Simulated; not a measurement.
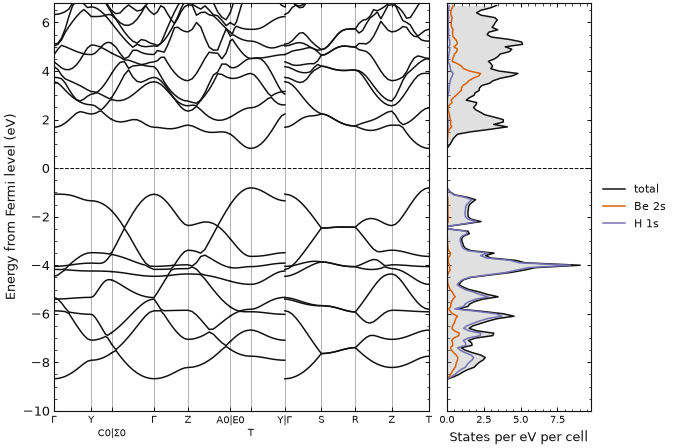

Band structure and density of states. Energies are counted from the Fermi level. The partial curves are projected on Löwdin-orthogonalised atomic shells; they sum to less than the total at higher energies, where shells without a projector contribute.

System: BeH₂, space group Cmme, 12 atoms in the cell.

Space group Cmme (No. 67). a = 5.477 Å, b = 9.292 Å, c = 5.059 Å, α = 90.00°, β = 90.00°, γ = 90.00°
```tsv
atom	site	symmetry	x	y	z
Be	4g	mm2	0.5000	0.7500	0.3605
Be	4c	2/m..	0.0000	0.0000	0.0000
H	4f	.2/m.	0.2500	0.2500	0.5000
H	8m	m..	0.5000	0.6218	0.2090
H	4a	222	0.2500	0.0000	0.0000
```

DFT PBE, scalar-relativistic, plane waves, PAW, no spin polarisation, 6×6×6 k mesh, 420 eV cutoff, Gaussian smearing of 0.02 eV.

> Is there a gap? Give its size, its kind and where the band edges lie.

The bands leave a gap. The gap along this path is 1.63 eV and direct: both edges lie at T.

> How much do the top valence band and the lowest conduction band disperse along the path?

The top valence band spans 1.7 eV and the lowest conduction band 1.5 eV.

The structure is an invented one, so it need not be a known or stable phase.

Cost: the PBE single point behind this (12 atoms in its input) needed 40 s (wall time) on one thread of Arm Neoverse V1, with a peak memory of 0.58 GiB. The command was `dft run input.yaml --threads 1 --pin off --max-ram 2560MiB --backend cpu --events-out ev --progress --plain --runs-dir out`. The host was shared, and the program was a development build.
